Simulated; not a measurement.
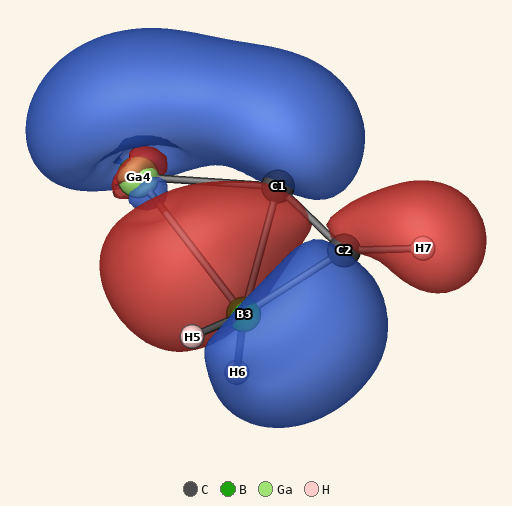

*C$_{2}$H$_{3}$BGa (charge −1). The HOMO at ±0.08 Å⁻³ᐟ² (red and blue are the two phases), seen at a tilt.*

Geometry: PBE0-D3(BJ)/def2-SVPD.

Computed with isolated molecule in a Gaussian basis; Kohn-Sham density functional theory, functional PBE0.

```xyz
7

C     0.6264    1.0183   -0.9588
C     0.0747    1.8172   -0.0788
B    -0.9280    1.8053   -1.3164
Ga    0.3554    0.2678   -2.7413
H    -0.9569    2.7756   -2.0792
H    -1.9723    1.1510   -1.2410
H     0.3149    2.1845    0.9243
```

Question: What is the character of this orbital?

Answer: By Hirshfeld shares it lies mainly on Ga4 (about 30 %), B3 (about 25 %), C1 (about 25 %) and C2 (about 15 %). Its energy is −0.78 eV.

The run behind this (7 atoms in its input) took 5.4 s of wall time on 2 threads of Arm Neoverse V1. The host was shared with other jobs. The program was a development build.
